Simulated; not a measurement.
# The potential across Te/Os(0001)

A slab of Te/Os(0001) between vacuum on both sides (r²SCAN, 7 × 7 k-points in the plane). The curve is the electrostatic potential energy of an electron, averaged over planes parallel to the surface; zero is the Fermi level.

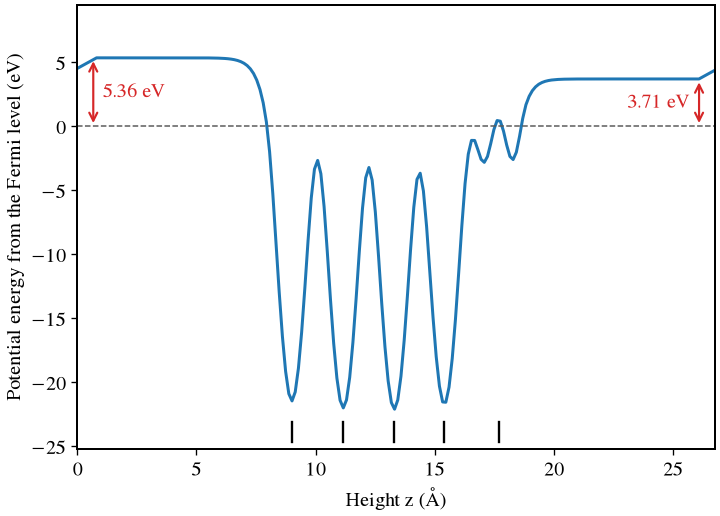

Away from the slab the potential is flat, and its height above the Fermi level is the work function: 3.71 eV on the upper face and 5.36 eV on the lower one. The difference of 1.65 eV is the step that the slab's dipole makes between its two sides. The kink at the cell's edge is the counter-step of the dipole correction. The ticks at the foot mark the five atomic layers, the adsorbate among them, 8.7 Å from the first to the last. There is one Te atom to 13.0 Å² of surface. Te sits on the upper face alone, in hcp hollows; whether it would rather sit elsewhere isn't told here. The lower face is bare. Near the atoms the curve depends on how their cores are smoothed; only its flat parts count here. With so few layers the work function can still change by about a tenth of an eV as the slab grows.

Values given without a source come from calculations.

The run (relaxation of atoms and DOS, r2SCAN, TeOs8, 18 atoms, k-mesh 7×7×1, cutoff 500 eV) took 13 min on 4 threads of Arm Neoverse V1, shared host.
